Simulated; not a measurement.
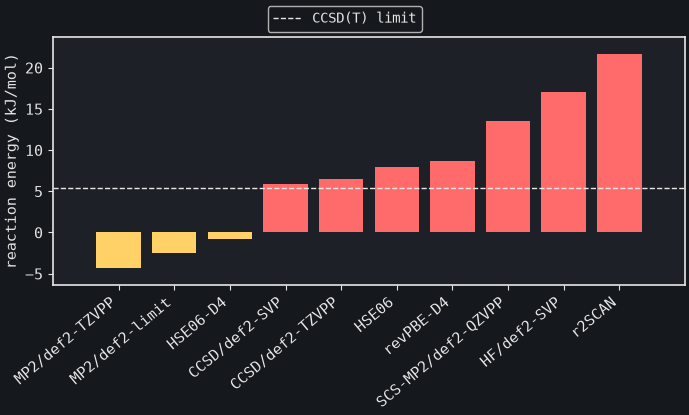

Electronic reaction energy of SbH₂SF ([F][SbH][SH]) + CH₆Si (C[SiH3]) → CH₇SSbSi (C[SiH2][SbH][SH]) + HF (F) (SMILES in brackets) at several levels (functionals in def2-TZVPP unless a basis is named), isolated molecules at PBE0-D4 triple-zeta geometries, minima by their frequencies, no zero-point or thermal terms. The line is frozen-core CCSD(T) at the basis limit (MP2 extrapolated from triple and quadruple zeta, plus CCSD(T) less MP2 in a smaller set). No dispersion term is added to HSE06 and r2SCAN. The distance of MP2/def2-TZVPP, CCSD/def2-SVP, CCSD/def2-TZVPP, SCS-MP2/def2-QZVPP and HF/def2-SVP to the limit includes basis error. Core potentials past Kr.

Question: What do zero-point energy and temperature add?

Answer: Zero-point change 1.5 kJ/mol; at 298.15 K and 1 bar the CCSD(T) limit plus thermal terms gives an enthalpy of reaction of 11.2 and a free energy of 13.2 kJ/mol (harmonic PBE0-D4 modes, ideal gas).

Question: Give the values.

Answer:
```tsv
level	kJ/mol	less CCSD(T) limit
MP2/def2-TZVPP	−4.3	−9.8
MP2/def2-limit	−2.5	−7.9
HSE06-D4	−0.8	−6.2
CCSD/def2-SVP	5.9	0.5
CCSD/def2-TZVPP	6.5	1.1
HSE06	7.9	2.5
revPBE-D4	8.6	3.2
SCS-MP2/def2-QZVPP	13.6	8.1
HF/def2-SVP	17.1	11.7
r2SCAN	21.6	16.2
CCSD(T) limit	5.4	0.0
```

Note: outer-core shells are correlated without core-valence functions, which makes the correlated values less sure; spin-orbit coupling is left out, and with Sb it can shift these values; one conformer of each flexible molecule.
